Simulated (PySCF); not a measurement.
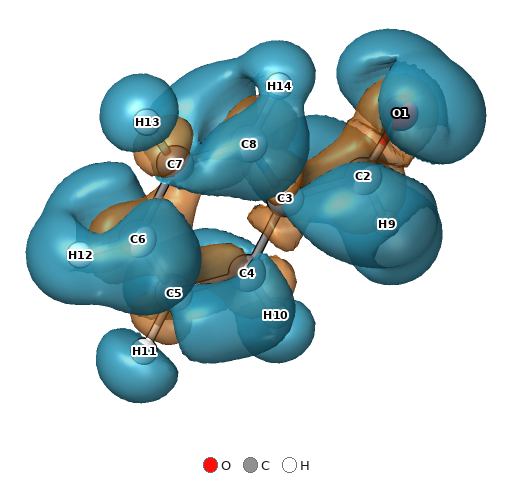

C7H6O, SMILES `O=Cc1ccccc1`. Fukui function f⁺ = ρ(N+1) − ρ(N) at fixed geometry, surfaces at ±0.008 e/Å³ (light blue positive, orange negative).

Level of theory: BP86/6-31+G* (PySCF), at a geometry from GFN2-xTB. No frequency check shows the geometry to be a minimum.

### Which atoms respond most to the addition of an electron?

f⁺ (Hirshfeld-condensed) is largest on O1 (0.15), C2 (0.14) and C6 (0.11); the vertical electron affinity is 0.28 eV (the stability of the anion's solution wasn't checked; the anion's highest orbital has positive energy, so this value and f⁺ depend on the basis). Condensed values hint at sites of nucleophilic attack but needn't mark the atom that reacts. Shares this close don't rank the sites. Orbital relaxation makes it negative in places (0.18 e in all).

Cost of the run: 9.3 min on 1 thread of Intel(R) Xeon(R) Platinum 8488C (Sapphire Rapids) (shared host), peak memory 0.78 GiB.
